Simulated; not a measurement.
# Calculations on SiPH$_{6}$OF

### Relaxation

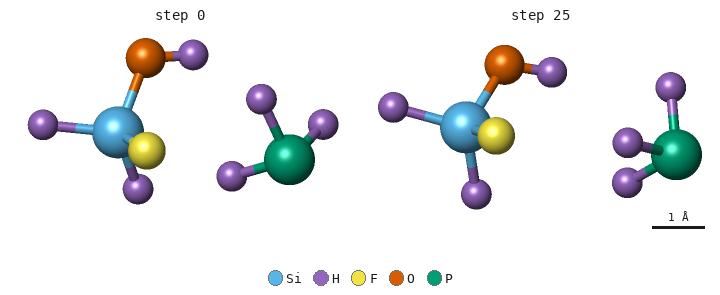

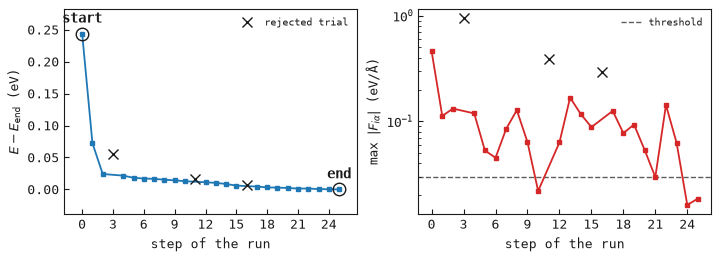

First and last geometry of a relaxation of SiPH6OF, with the history of the run. Style: ball-and-stick. Shown at a tilt.

The run was meant to prepare an end point of a later path (reaction) calculation, from a guessed geometry; whether the relaxed structure still is that end point isn't judged here.

Method: RKS PBE0-D4/6-31G*.

Input
```yaml
crystal:
  periodic: [false, false, false]
  atoms:
    - { symbol: Si, position_ang: [-0.121553, 0.266578, 0.025064] }
    - { symbol: H, position_ang: [-0.158584, 0.232639, 1.493572] }
    - { symbol: F, position_ang: [1.43121, 0.298164, -0.392093] }
    - { symbol: H, position_ang: [-0.763107, 1.47755, -0.527236] }
    - { symbol: O, position_ang: [-0.92991, -0.995533, -0.650035] }
    - { symbol: H, position_ang: [-0.745412, -1.878824, -0.30759] }
    - { symbol: P, position_ang: [1.746951, -2.315876, 1.210536] }
    - { symbol: H, position_ang: [0.917991, -3.449398, 1.453983] }
    - { symbol: H, position_ang: [1.422818, -2.260039, -0.168269] }
    - { symbol: H, position_ang: [0.753195, -1.392761, 1.631168] }
basis:
  gaussian: { orbitals: "6-31G*" }
hamiltonian:
  xc: pbe0
  dispersion: d4
relax:
  f_tol: 0.03
  max_steps: 50
```

Run as
```bash
dft run input.yaml --threads 1 --pin off --max-ram 2048MiB --backend cpu --events-out ev --progress --plain --runs-dir out
```

**What do the curves and the structures tell?**

It converged. The atom that moves furthest after the best rigid fit is H9 (0.90 Å). Largest moves by element: H 0.90 Å, P 0.59 Å, F 0.37 Å, Si 0.26 Å, O 0.25 Å. Some distances before and after: Si1–H2 1.469 → 1.487 Å. Bond angles that change, for instance: H9–P7–H10 95.9° → 93.7°. The energy falls by 0.244 eV in 22 accepted moves (25 points after the start). Largest force component: 0.46 eV/Å at the start, 0.019 eV/Å at the end. The line search rejected the trial steps at points 3, 11, 16 of the run, counted from 0. The forces were under the threshold at step 10 (counted from 0), but the run went on from there.

### Relaxation

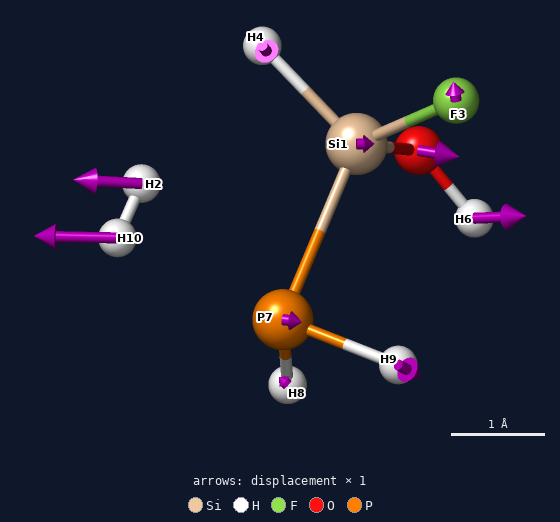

A relaxation of SiPH6OF. The starting structure is drawn; purple arrows show the displacements, at their true length. The two geometries are superimposed by the best rigid fit.

Style: ball-and-stick. Shown at a tilt.

The run was meant to prepare an end point of a later path (reaction) calculation, from a guessed geometry; whether the relaxed structure still is that end point isn't judged here.

All numbers below come from RKS PBE0-D4/6-31G* in the program.

Input file:
```yaml
crystal:
  periodic: [false, false, false]
  atoms:
    - { symbol: Si, position_ang: [0.341314, -0.396752, -0.301724] }
    - { symbol: H, position_ang: [-0.406757, -0.193486, 2.252143] }
    - { symbol: F, position_ang: [1.113587, -0.125795, -1.691467] }
    - { symbol: H, position_ang: [0.069858, 0.918208, 0.312405] }
    - { symbol: O, position_ang: [-1.145954, -1.051456, -0.563178] }
    - { symbol: H, position_ang: [-1.173274, -1.975565, -0.841977] }
    - { symbol: P, position_ang: [1.73536, -1.633685, 0.875606] }
    - { symbol: H, position_ang: [0.766394, -2.567768, 1.331453] }
    - { symbol: H, position_ang: [2.168503, -2.433492, -0.219187] }
    - { symbol: H, position_ang: [0.084568, -0.557708, 2.615024] }
basis:
  gaussian: { orbitals: "6-31G*" }
hamiltonian:
  xc: pbe0
  dispersion: d4
relax:
  f_tol: 0.03
  max_steps: 50
```

Launched with:
```bash
dft run input.yaml --threads 1 --pin off --max-ram 2048MiB --backend cpu --events-out ev --progress --plain --runs-dir out
```

Q: Which element moves most?

A: Hydrogen: up to 0.91 Å, against 0.47 Å for oxygen.

Q: Describe the change and its energy.

A: The largest move after the best rigid fit is that of H10, 0.91 Å. Largest moves by element: H 0.91 Å, O 0.47 Å, P 0.22 Å, F 0.22 Å, Si 0.20 Å. Near-neighbour distances that change, for instance: Si1–P7 2.204 → 2.250 Å, H2–H10 0.711 → 0.745 Å. Among other motions, groups turn about Si1–P7 by about 25°. After 19 geometry steps the energy has fallen by 3.86 kcal/mol. Largest force component: 1 eV/Å at the start, 0.024 eV/Å at the end.

Limits of the set-up: the start holds two separate molecules, 2.3 Å apart at their closest, whose relative position is a soft coordinate.

### Path

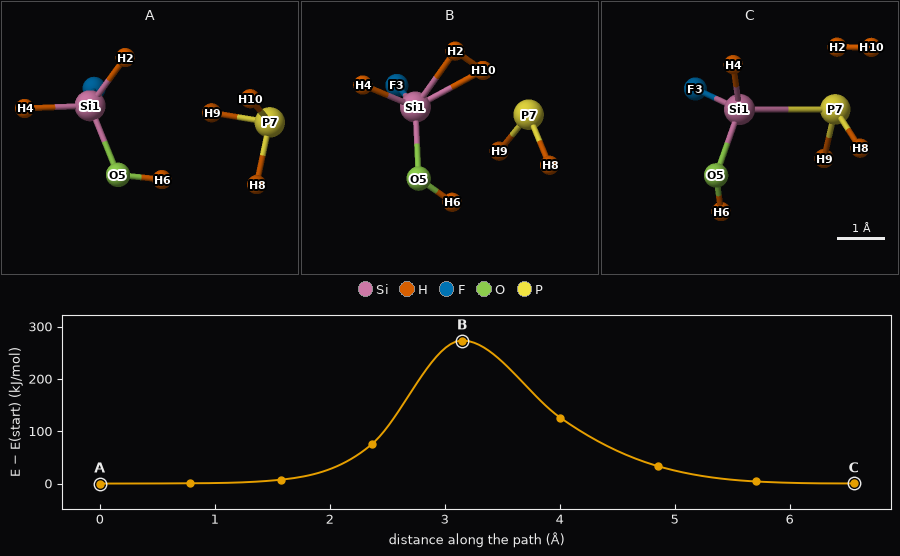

A search for the minimum-energy path of SiPH₆OF, made up at the start of SiH$_{3}$OF and PH₃ by the nudged elastic band. Images are numbered from 0 (start) to 8 (end). Frames A to C are images 0, 4, 8. The picture is a ball-and-stick view, seen at a tilt.

These are results of an electronic-structure code, RKS PBE0-D4/6-31G*, not measurements. Run with 7 movable images; climbing image; force threshold 0.05 eV/Å; iteration limit 58; starting path through a guess of the saddle point.

### Read off the barrier and say what moves.

The two ends have nearly the same energy, and the highest point, image 4, lies 273.4 kJ/mol above the start. Breaking: P7–H10 (1.42 → 1.88 at the top → 3.58 Å), Si1–H2 (1.49 → 1.70 at the top → 3.46 Å). Forming: H2–H10 (2.98 → 0.97 at the top → 0.74 Å), Si1–P7 (4.15 → 2.69 at the top → 2.25 Å). The band is converged. At the top, the vibrational analysis gives one imaginary mode (1313i cm⁻¹), as a transition state must have.

Limits of the set-up: the start holds two separate molecules, 2.4 Å apart at their closest, whose relative position is a soft coordinate.

Cost: 8.4 min on 1 thread of Arm Neoverse V1 (shared host), peak memory 0.16 GiB.
